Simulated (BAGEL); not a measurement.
# UHF/STO-3G (density fitting with qzvpp-jkfit) run of SiHSeCl2 (SMILES Cl[Si](Cl)[SeH])

What is the vertical ionisation energy of SiHSeCl2 at UHF/STO-3G (density fitting with qzvpp-jkfit)? 

Program for the calculation: BAGEL 1.2.2.

### 1 The system as given

The species is SiHSeCl2 (5 atoms), meant as a doublet with charge 0. As SMILES, `Cl[Si](Cl)[SeH]`. Geometry: relaxed at PBE0-D4/def2-TZVP. This is one conformer, not always the lowest.

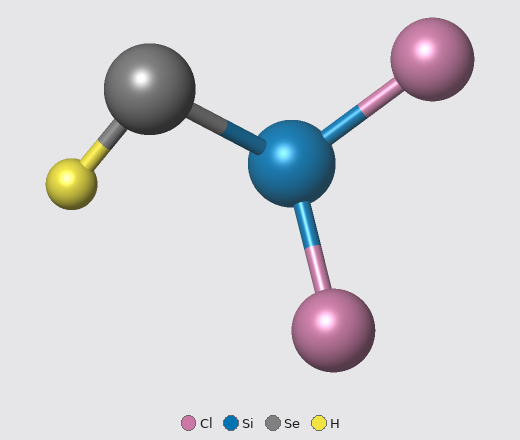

The structure, seen from a chosen angle (chlorine pink, silicon blue, selenium grey, hydrogen yellow).

### 2 The energy at UHF/STO-3G (density fitting with qzvpp-jkfit)

input.json reads:

```json
{ "bagel": [

{
  "title": "molecule",
  "basis": "sto-3g",
  "df_basis": "qzvpp-jkfit",
  "angstrom": true,
  "geometry": [
    { "atom": "Cl", "xyz": [       0.894500,       0.032400,       1.914100 ] },
    { "atom": "Si", "xyz": [      -0.006200,      -0.719500,       0.224600 ] },
    { "atom": "Cl", "xyz": [       1.355300,      -1.834300,      -0.829600 ] },
    { "atom": "Se", "xyz": [      -0.687500,       0.914800,      -1.202000 ] },
    { "atom": "H", "xyz": [      -1.506200,       1.533000,      -0.148600 ] }
  ]
},

{
  "title": "uhf",
  "nopen": 1
},

{
  "title": "print",
  "file": "orbitals.molden",
  "orbitals": true
}

]}
```

Command:

```sh
$ BAGEL_NUM_THREADS=1 BAGEL input.json > input.out
```

What it wrote:

```text
* using 1 threads per process

  ===============================================================
  ===============================================================

  *** Geometry ***

  { "atom" : "Cl", "xyz" : [      1.690360,      0.061227,      3.617125 ] },
  { "atom" : "Si", "xyz" : [     -0.011716,     -1.359658,      0.424432 ] },
  { "atom" : "Cl", "xyz" : [      2.561146,     -3.466325,     -1.567717 ] },
  { "atom" : "Se", "xyz" : [     -1.299187,      1.728721,     -2.271451 ] },
  { "atom" : "H", "xyz" : [     -2.846305,      2.896950,     -0.280813 ] },

  Number of auxiliary basis functions:      668

  Since a DF basis is specified, we compute 2- and 3-index integrals:
    o Being stored without compression. Storage requirement is 0.011 GB

  Number of basis functions:       46
  Number of electrons      :       83

    * METHOD: MOLECULE                             0.35

  *** Open-shell HF ***

  === Nuclear Repulsion ===
   472.2183087653

      * DIIS with orbital gradients will be used.

  === UHF iteration (sto-3g) ===
      0      -3568.89032427          0.01788930           0.17
      1      -3568.99194595          0.00450918           0.17
      2      -3568.99990212          0.00132959           0.17
      3      -3569.00100844          0.00054017           0.17
      4      -3569.00157778          0.00010328           0.17
      5      -3569.00162537          0.00004364           0.17
      6      -3569.00163830          0.00001411           0.17
      7      -3569.00164003          0.00000426           0.16
      8      -3569.00164012          0.00000166           0.19
      9      -3569.00164014          0.00000068           0.16
     10      -3569.00164014          0.00000017           0.16
     11      -3569.00164014          0.00000005           0.16
     12      -3569.00164014          0.00000002           0.16
     13      -3569.00164014          0.00000001           0.16
    * SCF iteration converged.

    * S^2 (UHF) is 0.7558

    * Permanent dipole moment:
           (    1.300395,    -0.068213,    -0.252462) a.u.

    * METHOD: UHF                                  2.51

    * METHOD: PRINT                                0.01

  ===============================================================
```

It took 3.3 s on 1 thread of AMD EPYC 7B13 (Zen 3), shared host; peak memory 0.12 GiB.

### 3 The singlet cation, same level

input.json reads:

```json
{ "bagel" : [

{
  "title" : "molecule",
  "basis" : "sto-3g",
  "df_basis" : "qzvpp-jkfit",
  "angstrom" : true,
  "geometry" : [
    { "atom" : "Cl", "xyz" : [       0.894500,       0.032400,       1.914100 ] },
    { "atom" : "Si", "xyz" : [      -0.006200,      -0.719500,       0.224600 ] },
    { "atom" : "Cl", "xyz" : [       1.355300,      -1.834300,      -0.829600 ] },
    { "atom" : "Se", "xyz" : [      -0.687500,       0.914800,      -1.202000 ] },
    { "atom" : "H", "xyz" : [      -1.506200,       1.533000,      -0.148600 ] }
  ]
},

{ "title" : "hf", "charge" : 1 },

{ "title" : "print", "file" : "orbitals.molden", "orbitals" : true }

]}
```

Command:

```sh
$ BAGEL_NUM_THREADS=1 BAGEL input.json > input.out
```

What it wrote:

```text
* using 1 threads per process

  ===============================================================
  ===============================================================

  *** Geometry ***

  { "atom" : "Cl", "xyz" : [      1.690360,      0.061227,      3.617125 ] },
  { "atom" : "Si", "xyz" : [     -0.011716,     -1.359658,      0.424432 ] },
  { "atom" : "Cl", "xyz" : [      2.561146,     -3.466325,     -1.567717 ] },
  { "atom" : "Se", "xyz" : [     -1.299187,      1.728721,     -2.271451 ] },
  { "atom" : "H", "xyz" : [     -2.846305,      2.896950,     -0.280813 ] },

  Number of auxiliary basis functions:      668

  Since a DF basis is specified, we compute 2- and 3-index integrals:
    o Being stored without compression. Storage requirement is 0.011 GB

  Number of basis functions:       46
  Number of electrons      :       83

    * METHOD: MOLECULE                             0.35

  *** RHF ***

  === Nuclear Repulsion ===
   472.2183087653

      * DIIS with orbital gradients will be used.

  === RHF iteration (sto-3g) ===
      0      -3568.52880409          0.01381075           0.09
      1      -3568.69112267          0.00762020           0.08
      2      -3568.74140464          0.00054483           0.08
      3      -3568.74196181          0.00016942           0.08
      4      -3568.74203300          0.00003934           0.08
      5      -3568.74203689          0.00000912           0.08
      6      -3568.74203713          0.00000316           0.08
      7      -3568.74203717          0.00000140           0.08
      8      -3568.74203718          0.00000057           0.08
      9      -3568.74203718          0.00000027           0.08
     10      -3568.74203718          0.00000011           0.08
     11      -3568.74203718          0.00000003           0.08
     12      -3568.74203718          0.00000001           0.08
    * SCF iteration converged.

    * Permanent dipole moment:
           (    1.591400,     0.207907,    -0.630012) a.u.

    * METHOD: HF                                   1.26

    * METHOD: PRINT                                0.01

  ===============================================================
```

Run time: 1.9 s. Hardware: 1 thread of AMD EPYC 7B13 (Zen 3), shared host; peak memory 0.12 GiB.

### 4 Summary of results

Level: UHF/STO-3G (density fitting with qzvpp-jkfit).

| quantity | value |
| --- | --- |
| doublet SiHSeCl2: total energy | -3569.00164 Eh |
| doublet SiHSeCl2: dipole moment | 3.37 D |
| doublet SiHSeCl2: ⟨S²⟩ | 0.756 |
| singlet cation: total energy | -3568.74204 Eh |
| singlet cation: HOMO energy | -14.92 eV |
| singlet cation: LUMO energy | -6.24 eV |
| singlet cation: HOMO–LUMO gap | 8.68 eV |
| vertical ionisation energy (to the singlet cation) | 7.064 eV |

What this shows: Removing an electron at fixed nuclei costs 7.06 eV (163 kcal/mol). Only the singlet of the ionised species was computed; a triplet could lie lower. In a minimal basis such a difference can be off by several eV, whatever the method.
